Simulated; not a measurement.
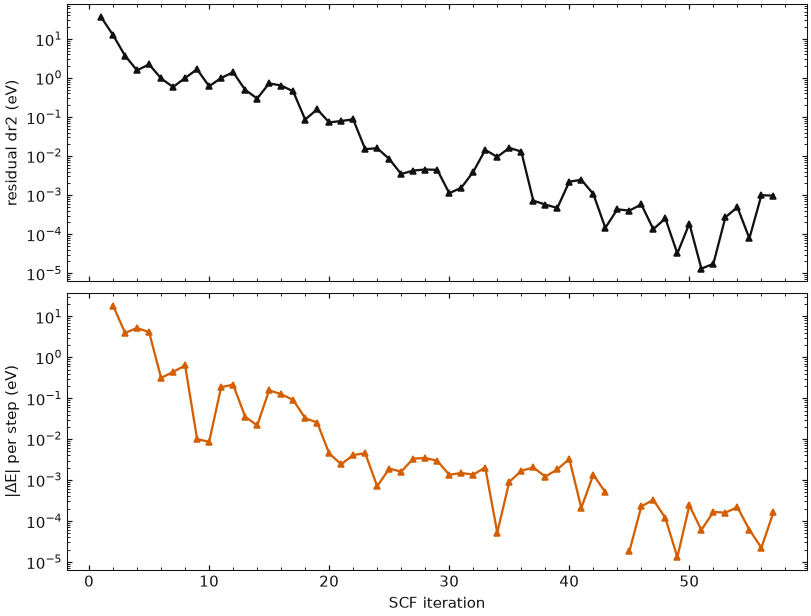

The plot shows the SCF iterations of a calculation: density residual dr2, step-to-step change of the Harris–Foulkes energy. Energy differences below 3 × 10⁻⁶ eV aren't drawn.

Program: an electronic-structure code.

```
crystal:
  lattice:
    - [11.9, 0.0, 0.0]
    - [0.0, 11.9, 0.0]
    - [0.0, 0.0, 11.9]
  atoms:
    - { symbol: Sm, position: [0.61773277, 0.61773277, 0.61773277], spin: 6.0, spin_axis: [0.0, 0.0, 1.0] }
    - { symbol: Sm, position: [0.61773277, 0.38218908, 0.38218908], spin: 6.0, spin_axis: [0.0, 0.0, 1.0] }
    - { symbol: Sm, position: [0.38218908, 0.61773277, 0.38218908], spin: 6.0, spin_axis: [0.0, 0.0, 1.0] }
    - { symbol: Sm, position: [0.38218908, 0.38218908, 0.61773277], spin: 6.0, spin_axis: [0.0, 0.0, 1.0] }
    - { symbol: S, position: [0.62177059, 0.62177059, 0.37815126] }
    - { symbol: S, position: [0.62177059, 0.37815126, 0.62177059] }
    - { symbol: S, position: [0.37815126, 0.62177059, 0.62177059] }
    - { symbol: S, position: [0.37815126, 0.37815126, 0.37815126] }
basis:
  ecutwfc: 420
  ecutrho_ratio: 4
kpoints:
  mp_grid: { grid: [1, 1, 1] }
hamiltonian:
  xc: pbe
scf:
  occupations: { method: gaussian, width: 0.01 }
output:
  forces: true
  eigenvalues: true
  populations: true
  hubbard: { sites: [{ species: Sm, l: f }] }
  write_density: true
  write_potential: true
  elf: true
  volumetric_format: npy
magnetization:
  noncollinear: true
  spin_orbit: true
```

Launched with:
```bash
dft run input.yaml --threads 4 --pin off --max-ram 8192MiB --backend cpu --events-out ev --progress --plain --runs-dir out
```

> How did this run end?

It was still iterating, at step 57, when the time limit ended it. The residual wanders between about 1.3 × 10⁻⁵ and 10⁻³ over the last 15 steps, with no lasting fall. The program keeps the magnetisation out of the quasi-Newton mixer until iteration 15 and then restarts the mixer with it. From the first spectrum the program read the system as an insulator and chose the Resta preconditioner.

Cost: the run behind this (8 atoms in its input) was stopped at its time limit after 5.1 min of wall time on 4 threads of Arm Neoverse V2, with a peak memory of 4 GiB. The host was shared with other jobs. The program was a development build.
